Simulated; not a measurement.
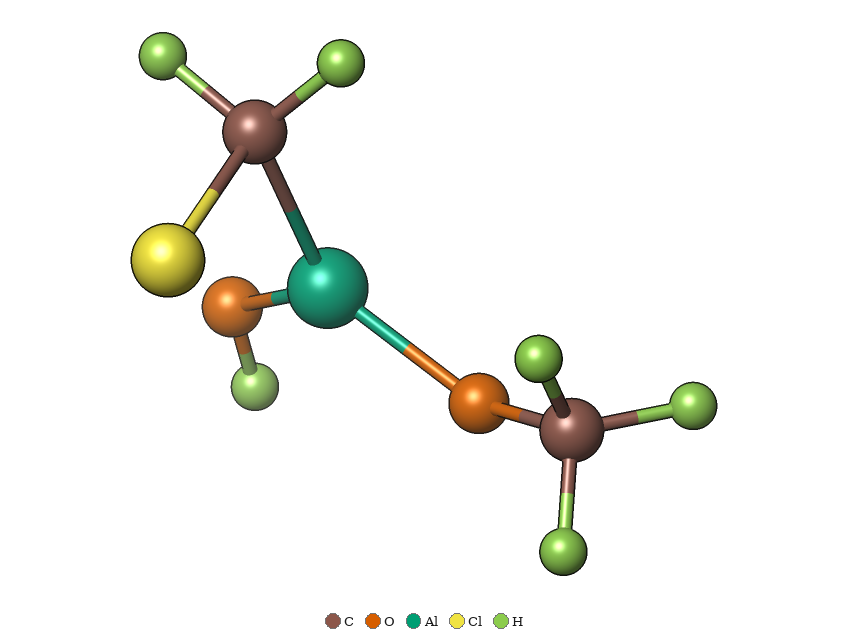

Computed geometry: PBE0-D4/def2-TZVP optimisation. No frequency run is at hand to confirm it as a minimum.

Draw it as a skeletal formula.

SMILES: C[O][Al]([OH])[CH2]Cl

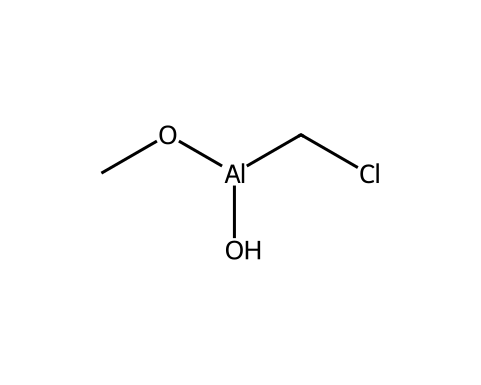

Timing: the PBE0-D4/def2-TZVP relaxation behind this took 46 s (wall time) on one NVIDIA H100 GPU, with 2 threads of AMD EPYC 7R13. Shared host and GPU; development build.
